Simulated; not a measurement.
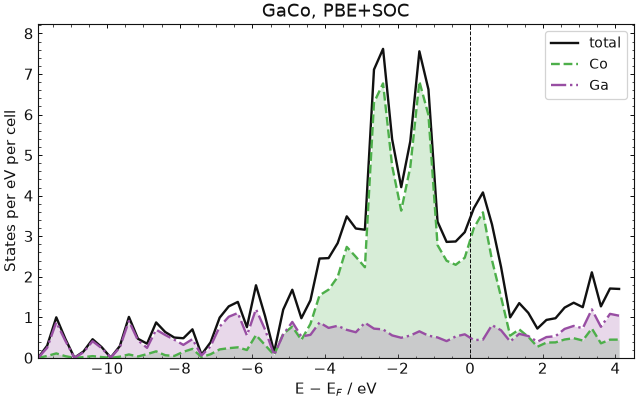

Density of states. Energies are counted from the Fermi level. The partial curves are projected on Löwdin-orthogonalised atomic shells.

Structure: GaCo (defect cell), 4 atoms in the cell.

Computed with an electronic-structure code: DFT with PBE, PAW plane waves, spin-orbit coupling, 3×6×6 k mesh, 420 eV cutoff, Methfessel-Paxton smearing of 0.047 eV.

Q: Metal or insulator, and how many states lie at the Fermi level?

A: It is a metal. The density of states at the Fermi level is about 3.4 per eV and cell (mean within 0.25 eV), or 0.85 per atom.

Q: What carries the states at the Fermi level?

A: By projected weight, the states within 0.3 eV of the Fermi level are Co (85 %) and Ga (15 %).

The run is magnetic, with a net spin moment of 2.6 μB a cell, so time reversal doesn't pair the spinor levels. The atoms aren't at rest in this cell (largest force 1.8 eV/Å), so the relaxed material can differ.

Run time: the run behind this (4 atoms in its input) took 1.8 min on 2 threads (processor not recorded). The program was a development build.
